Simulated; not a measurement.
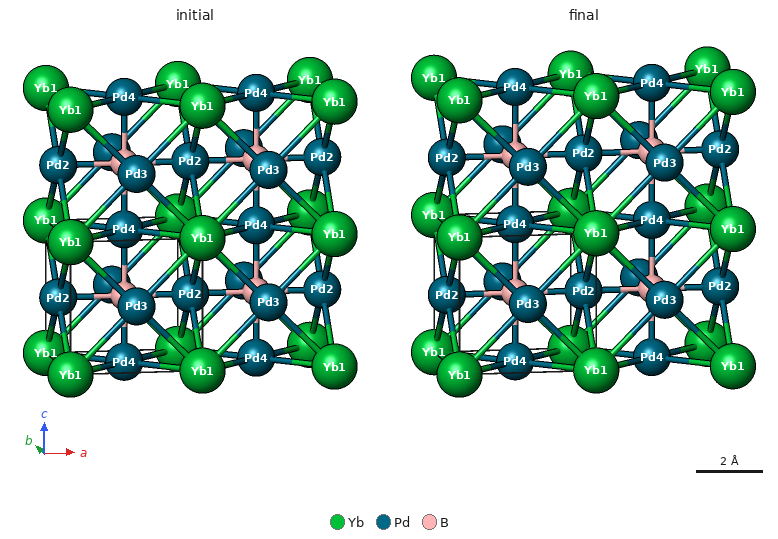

The structure of solid YbBPd$_{3}$ (a generated structure, set up in Pm-3m) (coarse preliminary run) before (left) and after (right) a relaxation, at one scale.

Style: ball-and-stick. Shown: the cell of the calculation, repeated 2 × 1 × 2 with one cell outlined, slightly off an axis.

The calculation used DFT PBEsol, scalar-relativistic, plane waves, PAW. Set-up: plane-wave cutoff 420 eV; k-point mesh 6 × 6 × 6; occupations gaussian; smearing width 0.1 eV; no spin polarisation; cell and atoms relaxed; force threshold 0.05 eV/Å; at most 80 steps.

### Summarise the run.

No atom moves by more than 0.005 Å relative to the cell. The drawn cell changes as follows: a = b = c 4.102 → 4.247 Å (+3.6 %); the volume changes by +11.1 %. Near-neighbour distances that change, for instance: Pd–Yb 2.900 → 3.003 Å, B–Pd 2.051 → 2.124 Å. The space group stays Pm-3m (No. 221). Over 2 accepted moves (3 points after the start) the energy falls by 0.406 eV per cell of the calculation. All forces vanish by symmetry, so only the cell relaxes. The pressure goes from 19.40 to −0.43 GPa. The SCF was repeated once at an unchanged geometry on a basis and grid sized afresh for the cell, which shifted the energy by 4.8 meV per cell of the calculation at most. Cost: 4 s on 8 threads of Arm Neoverse V1, with other jobs on the host, peak memory 0.53 GiB.

Limits of the set-up: 4f states are treated without a Hubbard U.
